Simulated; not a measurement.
# Run report: Cu4S3 (charge +1), single-point calculation

The run: single-point calculation of Cu4S3, charge +1, multiplicity 2. Method and program: UKS wPBEh/def2-SVPD.

The geometry comes from this level: r2SCAN-D4/def2-SVP.

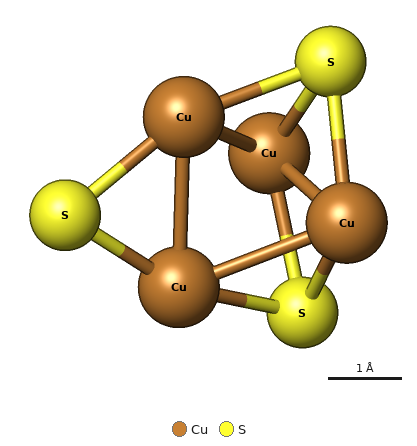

*The structure (ball-and-stick view, seen at a tilt). Sticks mark near contacts.*

Bond lengths as drawn: Cu–Cu 2.41 to 2.51 Å and Cu–S 2.16 to 2.27 Å.

## Input
```yaml
crystal:
  periodic: [true, true, true]
  atoms:
    - {symbol: Cu, position_ang: [0.897440, 0.930503, -0.948043]}
    - {symbol: Cu, position_ang: [0.482540, 0.590132, 1.406379]}
    - {symbol: Cu, position_ang: [-1.441207, 0.191556, -0.405845]}
    - {symbol: Cu, position_ang: [0.266028, -1.483597, 0.014478]}
    - {symbol: S, position_ang: [-0.622554, 2.135570, 0.229608]}
    - {symbol: S, position_ang: [2.177691, -0.424892, 0.285027]}
    - {symbol: S, position_ang: [-1.759927, -1.939272, -0.581605]}
basis:
  gaussian: {orbitals: def2-SVPD}
total_charge: 1
magnetization: {spin_polarized: true, initial_magnetization: 1}
hamiltonian: {xc: {name: wPBEh}, pseudopotentials: {relativity: none}}
output: {forces: true}
```

Hardware: 4 threads of Arm Neoverse V2, 23 GiB of memory available, shared host.

Command:
```bash
dft run in.yaml --threads 4 --pin off --events-out ev --progress --plain --max-ram 4787MiB
```

## Log
```
Error: YAML parse error: error: line 2 column 3: crystal: missing field `lattice` (a structure is typed as `lattice` and `atoms`, a molecule's as `atoms` in Å alone, or read from a run's directory, `checkpoint`)
 --> <input>:2:3
  |
1 | crystal:
2 |   periodic: [true, true, true]
  |   ^ crystal: missing field `lattice` (a structure is typed as `lattice` and `atoms`, a molecule's as `atoms` in Å alone, or read from a run's directory, `checkpoint`)
3 |   atoms:
4 |     - {symbol: Cu, position_ang: [0.897440, 0.930503, -0.948043]}
  |
```

## Outcome

| quantity | value |
| --- | --- |
| outcome | refused by the program |

## Diagnosis

A setting was made wrong on purpose: periodic. The program refused the input: “YAML parse error: error: line 2 column 3: crystal: missing field `lattice` (a structure is typed as `lattice` and `atoms`, a molecule's as `atoms` in Å alone, or read from a run's directory, `checkpoint`) --> <input>:2:3 | 1 | crystal: 2 | periodic: [true, true, true] | ^ crystal: missing field `lattice` (a structure …”

Timing: the run behind this (7 atoms in its input) lasted 0.05 s of wall time on 4 threads of Arm Neoverse V2. The machine was shared with other jobs. The program was a development build.
